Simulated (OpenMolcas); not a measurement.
**SCAN/ANO-R2 (sfX2C, RICD fitting) run of C2HCl2F (SMILES FC=C(Cl)Cl)**

What is the vertical ionisation energy of C2HCl2F at SCAN/ANO-R2 (sfX2C, RICD fitting)? 

The results are computed with OpenMolcas 26.06.

## 1. The structure to begin with

C2HCl2F has 6 atoms, charge 0, and is taken as a singlet. SMILES: `FC=C(Cl)Cl`. Geometry: relaxed at GFN2-xTB.

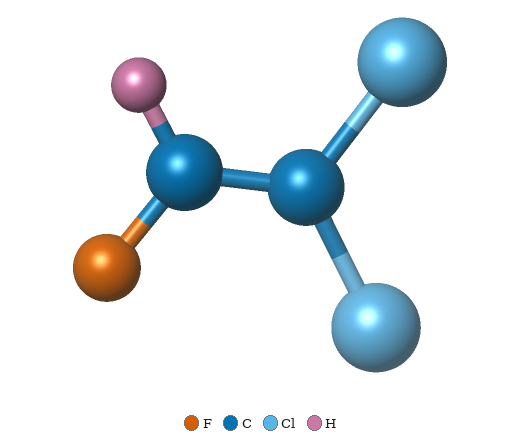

Viewed from a chosen angle; fluorine orange, carbon blue, chlorine blue, hydrogen pink.

## 2. The energy at SCAN/ANO-R2 (sfX2C, RICD fitting)

The input, job.input:

```
* C2HCl2F Kohn-Sham DFT
>>> EXPORT MOLCAS_PRINT=2

&GATEWAY
 COORD
 6
 angstrom
 F        0.377390      -1.455220       1.030310
 C        0.337900      -0.177220       0.642990
 C       -0.250130       0.193360      -0.490060
 Cl      -1.011930      -0.900910      -1.567580
 Cl      -0.276230       1.844560      -0.948520
 H        0.823010       0.495430       1.332860
 BASIS
 ANO-R2
 GROUP
 NoSym
 RICD
 RX2C

&SEWARD
 EXPERT

&SCF
 KSDFT
 2
 1.0 MGGA_X_SCAN
 1.0 MGGA_C_SCAN
 PRORBITALS
 0
```

Launch:

```
export MOLCAS_MEM=1860
pymolcas job.input > job.log
```

The program printed:

```text
--- Start Module: gateway ---
[...]
--- Stop Module: gateway /rc=_RC_ALL_IS_WELL_ ---
[...]
--- Start Module: seward ---
[...]
 ###    WARNING:  EXPERT option is ON!                                       ###
 ###############################################################################
               SEWARD will generate:
[...]
      Basis functions          191
--- Stop Module: seward /rc=_RC_ALL_IS_WELL_ ---
[...]
--- Start Module: scf ---
[...]
       Convergence after  13 Iterations
[...]
::    Total KS-DFT energy                           -1100.1208509091
[...]
      Total spin, S                                     0.0000000000
[...]
      Total electronic charge=   56.000000
      Total            charge=   -0.000000
[...]
      Dipole Moment (debye):
      Origin of the operator (angstrom)=   -0.3159    0.0530   -0.5725
                   X=  4.5224E-01               Y=  8.0378E-01               Z=  5.9922E-01           Total=  1.0998E+00
      Quadrupole Moment (debye*angstrom):
[...]
--- Stop Module: scf /rc=_RC_ALL_IS_WELL_ ---
[...]
```

It took 53 s on 1 thread of Arm Neoverse V1, shared host; peak memory 0.46 GiB.

## 3. The doublet cation at the same level

The input, job.input:

```
&GATEWAY
Coord
6
angstrom
F        0.377390      -1.455220       1.030310
C        0.337900      -0.177220       0.642990
C       -0.250130       0.193360      -0.490060
Cl      -1.011930      -0.900910      -1.567580
Cl      -0.276230       1.844560      -0.948520
H        0.823010       0.495430       1.332860
Basis
ANO-R2
Group
NoSym
RICD
RX2C
&SEWARD
Expert
&SCF
UHF
Charge
1
Spin
2
KSDFT
2
1.0 MGGA_X_SCAN
1.0 MGGA_C_SCAN
PrOrbitals
0
```

Launch:

```
export MOLCAS_MEM=1860
pymolcas job.input > job.log
```

The program printed:

```text
--- Start Module: gateway ---
[...]
--- Stop Module: gateway /rc=_RC_ALL_IS_WELL_ ---
[...]
--- Start Module: seward ---
[...]
 ###    WARNING:  EXPERT option is ON!                                       ###
 ###############################################################################
               SEWARD will generate:
[...]
      Basis functions          191
--- Stop Module: seward /rc=_RC_ALL_IS_WELL_ ---
[...]
--- Start Module: scf ---
[...]
       Convergence after  23 Iterations
[...]
::    Total KS-DFT energy                           -1099.7727407771
[...]
      Total spin, S                                     0.5016375207
[...]
      Total electronic charge=   55.000000
      Total            charge=    1.000000
[...]
      Dipole Moment (debye):
      Origin of the operator (angstrom)=   -0.3159    0.0530   -0.5725
                   X=  8.9341E-01               Y=  1.1719E+00               Z=  1.2902E+00           Total=  1.9586E+00
      Center of Charge (angstrom)
[...]
--- Stop Module: scf /rc=_RC_ALL_IS_WELL_ ---
[...]
```

It took 2.1 min on 1 thread of Arm Neoverse V1, shared host; peak memory 0.46 GiB.

## 4. Summary of results

At SCAN/ANO-R2 (sfX2C, RICD fitting):

```
                                          quantity           value
                     singlet C2HCl2F: total energy  -1100.12085 Eh
                    singlet C2HCl2F: dipole moment          1.10 D
                      singlet C2HCl2F: HOMO energy        -6.44 eV
                      singlet C2HCl2F: LUMO energy        -1.25 eV
                    singlet C2HCl2F: HOMO–LUMO gap         5.19 eV
                      doublet cation: total energy  -1099.77274 Eh
doublet cation: HOMO energy (highest over α and β)       -13.78 eV
 doublet cation: LUMO energy (lowest over α and β)       -12.50 eV
                              doublet cation: ⟨S²⟩           0.753
vertical ionisation energy (to the doublet cation)        9.473 eV
```

This program's gradients are faulty for this kind of reference, so any forces in the log (doublet cation) can't be trusted; the energy can. Removing an electron at fixed nuclei costs 9.47 eV (218 kcal/mol). The negative HOMO energy of the first species, 6.44 eV, lies 3.03 eV below that difference. Mulliken charges (doublet cation) run from -0.01 on F1 to +0.28 on C2.
